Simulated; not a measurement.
**Geometry relaxation, with input and output: C4H5**

- system: C4H5, multiplicity 2
- method: UHF/def2-SVP

The input holds or restrains some coordinates. Figures and captions count atoms from 1; the log counts them from 0 in places.

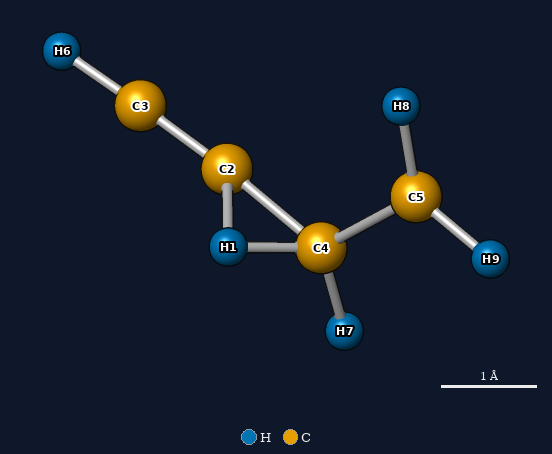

The starting structure (ball-and-stick view, seen at a tilt; atoms are numbered from 1 in the order of the input).

The input
```yaml
crystal:
  periodic: [false, false, false]
  atoms:
    - { symbol: H, position_ang: [-0.150286, 0.764317, -0.50185] }
    - { symbol: C, position_ang: [-0.131152, -0.349218, -0.876414] }
    - { symbol: C, position_ang: [0.242261, -0.799175, -1.923998] }
    - { symbol: C, position_ang: [-0.526672, 0.289294, 0.314836] }
    - { symbol: C, position_ang: [0.305627, 0.222557, 1.529607] }
    - { symbol: H, position_ang: [0.577581, -1.165569, -2.864956] }
    - { symbol: H, position_ang: [-1.594082, 0.443967, 0.414638] }
    - { symbol: H, position_ang: [1.342101, -0.078417, 1.468296] }
    - { symbol: H, position_ang: [-0.065376, 0.672342, 2.439743] }
magnetization:
  spin_polarized: true
  initial_magnetization: 1
basis:
  gaussian: { orbitals: def2-SVP }
hamiltonian:
  xc: hf
output:
  forces: true
relax:
  f_tol: 0.02
  max_steps: 50
  escape_saddle: false
  constraints: [{ distance: [0, 3] }, { distance: [0, 1] }]
```

Run as:
```bash
dft run input.yaml --threads 1 --pin off --max-ram 2560MiB --backend cpu --events-out ev --progress --plain --runs-dir out
```

The program's output
```
The last accepted step is kept in [file] (removed where the run ends without a failure and the disk answers)
Engine: dft, aarch64-unknown-linux-gnu
Functional definition: HF
  exchange = exact_x
  correlation = 0
933 factors; integrals over basis functions are off by at most 4.5e-4 eV
mean field evaluation 1: about -4188.7907 eV, gradient 1.8e1 eV
mean field evaluation 2: about -4188.7933 eV, gradient 1.8e1 eV
mean field evaluation 4: about -4191.4211 eV, gradient 2.3e0 eV
mean field evaluation 8: about -4191.5267 eV, gradient 3.8e-3 eV
mean field evaluation 16: about -4191.2995 eV, gradient 1.6e0 eV
mean field evaluation 32: about -4191.3894 eV, gradient 9.9e-1 eV
mean field -4191.52660612 eV, -154.0357616560 hartree, gradient 1.7e-5 eV, S^2 0.782899; 0 other end points of the search recorded, 0 dependent functions left out
the calculation of the forces begins
reference -4191.52660612 eV, -154.0357616560 hartree; 15, 14 occupied and 66, 67 virtual orbitals, 933 factors
relax step   1: F+E_penalty+E_count = -4191.52660612 eV  Δ(F+E_penalty+E_count) = +0.000e0 eV  max|allowed force component| = 6.247e-1 eV/Å  Δτ_max = 0.0000 Å  (79 SCF iters, accepted)
  distance H 0 - C 3 held at 1.017000 Å   reaction = -4.3878e0 eV/Å
  distance H 0 - C 1 held at 1.175000 Å   reaction = -7.2715e0 eV/Å
these checks for a lower state are left out or cut short: starts, cluster_reference, orbital_swaps, neighbouring_geometries, increment
933 factors; integrals over basis functions are off by at most 4.5e-4 eV
mean field -4191.53611850 eV, -154.0361112297 hartree, gradient 2.9e-5 eV, S^2 0.785757; 0 other end points of the search recorded, 0 dependent functions left out
the calculation of the forces begins
reference -4191.53611850 eV, -154.0361112297 hartree; 15, 14 occupied and 66, 67 virtual orbitals, 933 factors
relax step   2: F+E_penalty+E_count = -4191.53611850 eV  Δ(F+E_penalty+E_count) = -9.512e-3 eV  max|allowed force component| = 2.806e-1 eV/Å  Δτ_max = 0.0209 Å  (40 SCF iters, accepted)
  distance H 0 - C 3 held at 1.017000 Å   reaction = -4.3675e0 eV/Å
  distance H 0 - C 1 held at 1.175000 Å   reaction = -7.2745e0 eV/Å
these checks for a lower state are left out or cut short: starts, cluster_reference, orbital_swaps, neighbouring_geometries, increment
933 factors; integrals over basis functions are off by at most 4.5e-4 eV
mean field -4191.54037023 eV, -154.0362674779 hartree, gradient 1.8e-5 eV, S^2 0.787091; 0 other end points of the search recorded, 0 dependent functions left out
the calculation of the forces begins
reference -4191.54037023 eV, -154.0362674779 hartree; 15, 14 occupied and 66, 67 virtual orbitals, 933 factors
relax step   3: F+E_penalty+E_count = -4191.54037023 eV  Δ(F+E_penalty+E_count) = -4.252e-3 eV  max|allowed force component| = 1.124e-1 eV/Å  Δτ_max = 0.0212 Å  (39 SCF iters, accepted)
  distance H 0 - C 3 held at 1.017000 Å   reaction = -4.3506e0 eV/Å
  distance H 0 - C 1 held at 1.175000 Å   reaction = -7.2270e0 eV/Å
these checks for a lower state are left out or cut short: starts, cluster_reference, orbital_swaps, neighbouring_geometries, increment
933 factors; integrals over basis functions are off by at most 4.5e-4 eV
mean field -4191.54208255 eV, -154.0363304045 hartree, gradient 2.5e-5 eV, S^2 0.787199; 0 other end points of the search recorded, 0 dependent functions left out
the calculation of the forces begins
reference -4191.54208255 eV, -154.0363304045 hartree; 15, 14 occupied and 66, 67 virtual orbitals, 933 factors
relax step   4: F+E_penalty+E_count = -4191.54208255 eV  Δ(F+E_penalty+E_count) = -1.712e-3 eV  max|allowed force component| = 8.244e-2 eV/Å  Δτ_max = 0.0152 Å  (35 SCF iters, accepted)
  distance H 0 - C 3 held at 1.017000 Å   reaction = -4.3264e0 eV/Å
  distance H 0 - C 1 held at 1.175000 Å   reaction = -7.1869e0 eV/Å
these checks for a lower state are left out or cut short: starts, cluster_reference, orbital_swaps, neighbouring_geometries, increment
933 factors; integrals over basis functions are off by at most 4.5e-4 eV
mean field -4191.54231575 eV, -154.0363389743 hartree, gradient 2.7e-5 eV, S^2 0.786813; 0 other end points of the search recorded, 0 dependent functions left out
the calculation of the forces begins
reference -4191.54231575 eV, -154.0363389743 hartree; 15, 14 occupied and 66, 67 virtual orbitals, 933 factors
relax step   5: F+E_penalty+E_count = -4191.54231575 eV  Δ(F+E_penalty+E_count) = -2.332e-4 eV  max|allowed force component| = 3.401e-2 eV/Å  Δτ_max = 0.0059 Å  (38 SCF iters, accepted)
  distance H 0 - C 3 held at 1.017000 Å   reaction = -4.3453e0 eV/Å
  distance H 0 - C 1 held at 1.175000 Å   reaction = -7.1672e0 eV/Å
these checks for a lower state are left out or cut short: starts, cluster_reference, orbital_swaps, neighbouring_geometries, increment
933 factors; integrals over basis functions are off by at most 4.5e-4 eV
mean field evaluation 64: about -4191.5403 eV, gradient 4.0e-5 eV
mean field -4191.54234201 eV, -154.0363399393 hartree, gradient 2.6e-5 eV, S^2 0.786985; 0 other end points of the search recorded, 0 dependent functions left out
the calculation of the forces begins
reference -4191.54234201 eV, -154.0363399393 hartree; 15, 14 occupied and 66, 67 virtual orbitals, 933 factors
relax step   6: F+E_penalty+E_count = -4191.54234201 eV  Δ(F+E_penalty+E_count) = -2.626e-5 eV  max|allowed force component| = 1.363e-2 eV/Å  Δτ_max = 0.0019 Å  (41 SCF iters, accepted)
  distance H 0 - C 3 held at 1.017000 Å   reaction = -4.3500e0 eV/Å
  distance H 0 - C 1 held at 1.175000 Å   reaction = -7.1816e0 eV/Å
933 factors; integrals over basis functions are off by at most 4.5e-4 eV
mean field evaluation 96: about -4191.5314 eV, gradient 2.8e-1 eV
```

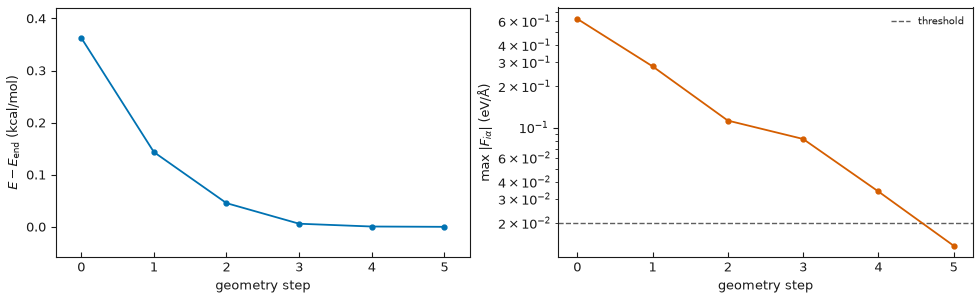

Progress of the restrained relaxation, step by step (the first geometry is step 0 here and step 1 in the log).

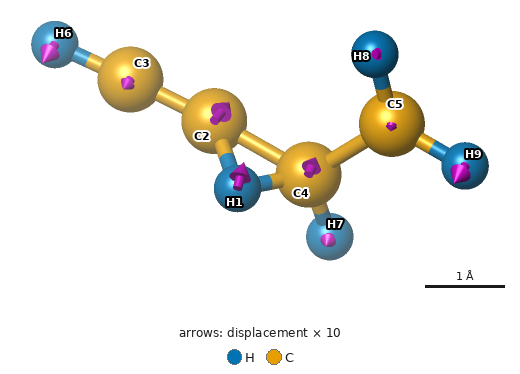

The starting structure with the displacements as pink arrows, magnified 10 times (ball-and-stick view, seen at a tilt). The two geometries are laid on each other by the best rigid fit. The energy falls by 0.36 kcal/mol in 5 geometry steps. Largest force component: 0.62 eV/Å at the start, 0.014 eV/Å at the end. The largest move after the best rigid fit is that of C2, 0.045 Å. By element the largest moves are C 0.045 Å, H 0.039 Å. Among the contacts that change: C4–C5 1.474 → 1.466 Å, C2–C4 1.408 → 1.403 Å. Among the angles that change: H1–C2–C3 129.7° → 125.9°, C3–C2–C4 174.9° → 171.3°. (Atoms are counted from 1 in the order of the input.)

```
mean field -4191.54234201 eV, -154.0363399393 hartree, gradient 2.6e-5 eV, S^2 0.786985; 1 other end points of the search recorded, 0 dependent functions left out
the calculation of the forces begins
reference -4191.54234201 eV, -154.0363399393 hartree; 15, 14 occupied and 66, 67 virtual orbitals, 933 factors
Total energy: -4191.54234201 eV, -154.0363399393 hartree
Atom 0 at    -0.144092     0.726393    -0.495157 Å, force     1.645400     8.817194    -1.249083 eV/Å
Atom 1 at    -0.144411    -0.389882    -0.861976 Å, force     0.010863    -6.824847    -2.255624 eV/Å
Atom 2 at     0.244252    -0.781563    -1.931642 Å, force    -0.001522    -0.000700     0.001867 eV/Å
Atom 3 at    -0.529849     0.258461     0.321250 Å, force    -1.660514    -1.993047     3.499929 eV/Å
Atom 4 at     0.302551     0.232084     1.528058 Å, force     0.003062    -0.004811    -0.002287 eV/Å
Atom 5 at     0.582022    -1.131964    -2.877862 Å, force    -0.002293     0.002802     0.006001 eV/Å
Atom 6 at    -1.588485     0.464006     0.411890 Å, force     0.007165     0.001682    -0.000206 eV/Å
Atom 7 at     1.334503    -0.085273     1.475905 Å, force     0.000302    -0.000358    -0.000582 eV/Å
Atom 8 at    -0.056489     0.707836     2.429437 Å, force    -0.002464     0.002085    -0.000015 eV/Å
Dipole moment:    -0.004443     0.179424     0.027423 e Å
```

Trajectory as extended XYZ (Å, eV, eV/Å), 6 frames, from step=1 to step=6
```
9
Properties=species:S:1:pos:R:3:forces:R:3 step=1 energy=-4191.52661
H    -0.1503    0.7643   -0.5019    1.5027   9.0121  -1.1683
C    -0.1312   -0.3492   -0.8764   -0.1615  -7.0219  -1.6933
C     0.2423   -0.7992   -1.9240    0.1521   0.0798  -0.3425
C    -0.5267    0.2893    0.3148   -1.4487  -2.2883   3.4624
C     0.3056    0.2226    1.5296   -0.1483   0.1055  -0.2344
H     0.5776   -1.1656   -2.8650    0.0039   0.0135  -0.0035
H    -1.5941    0.4440    0.4146    0.0681   0.0994  -0.0490
H     1.3421   -0.0784    1.4683   -0.0060   0.0072   0.0130
H    -0.0654    0.6723    2.4397    0.0377  -0.0074   0.0158
9
Properties=species:S:1:pos:R:3:forces:R:3 step=2 energy=-4191.53612
H    -0.1470    0.7474   -0.4931    1.5993   8.9151  -1.1983
C    -0.1353   -0.3648   -0.8721   -0.0854  -7.0276  -2.0654
C     0.2419   -0.7990   -1.9285    0.0512   0.1550  -0.0679
C    -0.5289    0.2689    0.3189   -1.5455  -2.0883   3.4554
C     0.3032    0.2254    1.5295   -0.0676   0.0361  -0.1082
H     0.5799   -1.1492   -2.8748    0.0008   0.0057   0.0048
H    -1.5903    0.4601    0.4135    0.0299   0.0098  -0.0310
H     1.3398   -0.0751    1.4707    0.0003  -0.0014   0.0092
H    -0.0634    0.6862    2.4359    0.0171  -0.0044   0.0014
9
Properties=species:S:1:pos:R:3:forces:R:3 step=3 energy=-4191.54037
H    -0.1429    0.7319   -0.4896    1.6588   8.8262  -1.2346
C    -0.1415   -0.3818   -0.8644   -0.0274  -6.9508  -2.2539
C     0.2403   -0.7964   -1.9276    0.0381   0.0918  -0.0574
C    -0.5300    0.2557    0.3214   -1.6834  -1.9246   3.4819
C     0.3018    0.2299    1.5270    0.0225  -0.0120   0.0465
H     0.5826   -1.1286   -2.8789   -0.0067  -0.0100   0.0142
H    -1.5877    0.4662    0.4094    0.0001  -0.0161   0.0082
H     1.3359   -0.0801    1.4730   -0.0014  -0.0033   0.0006
H    -0.0584    0.7032    2.4295   -0.0007  -0.0011  -0.0054
9
Properties=species:S:1:pos:R:3:forces:R:3 step=4 energy=-4191.54208
H    -0.1448    0.7295   -0.4946    1.6394   8.8263  -1.2529
C    -0.1431   -0.3859   -0.8641    0.0093  -6.8390  -2.2237
C     0.2443   -0.7827   -1.9327   -0.0289   0.0495   0.0824
C    -0.5296    0.2604    0.3216   -1.5960  -2.0365   3.4160
C     0.3033    0.2337    1.5274   -0.0020  -0.0001   0.0295
H     0.5803   -1.1368   -2.8767    0.0167  -0.0108  -0.0444
H    -1.5874    0.4633    0.4105   -0.0430   0.0142   0.0151
H     1.3353   -0.0827    1.4761    0.0064  -0.0029  -0.0080
H    -0.0583    0.7014    2.4323   -0.0019  -0.0006  -0.0141
9
Properties=species:S:1:pos:R:3:forces:R:3 step=5 energy=-4191.54232
H    -0.1456    0.7266   -0.4957    1.6387   8.8177  -1.2527
C    -0.1435   -0.3900   -0.8615   -0.0088  -6.8060  -2.2177
C     0.2450   -0.7812   -1.9310    0.0118  -0.0170  -0.0340
C    -0.5300    0.2586    0.3214   -1.6454  -1.9932   3.4910
C     0.3029    0.2321    1.5275   -0.0025   0.0019   0.0017
H     0.5820   -1.1327   -2.8771   -0.0010   0.0040   0.0075
H    -1.5882    0.4655    0.4127    0.0000  -0.0092  -0.0038
H     1.3348   -0.0852    1.4745    0.0005   0.0016   0.0052
H    -0.0575    0.7063    2.4292    0.0067   0.0003   0.0029
9
Properties=species:S:1:pos:R:3:forces:R:3 step=6 energy=-4191.54234
H    -0.1441    0.7264   -0.4952    1.6454   8.8172  -1.2491
C    -0.1444   -0.3899   -0.8620    0.0109  -6.8248  -2.2556
C     0.2443   -0.7816   -1.9316   -0.0015  -0.0007   0.0019
C    -0.5298    0.2585    0.3212   -1.6605  -1.9930   3.4999
C     0.3026    0.2321    1.5281    0.0031  -0.0048  -0.0023
H     0.5820   -1.1320   -2.8779   -0.0023   0.0028   0.0060
H    -1.5885    0.4640    0.4119    0.0072   0.0017  -0.0002
H     1.3345   -0.0853    1.4759    0.0003  -0.0004  -0.0006
H    -0.0565    0.7078    2.4294   -0.0025   0.0021   0.0000
```

Summary

- outcome: converged under the restraints of the input
- total energy: −4191.5423 eV
- mean-field energy: −4191.5423 eV
- ⟨S²⟩: 0.787
- largest force (length of the vector) at the end, held atoms and coordinates included: 9.056 eV/Å
- hardware: 1 thread of Arm Neoverse V2, 24 GiB of memory available, shared host
- wall time: 11 s
- peak memory: 0.16 GiB
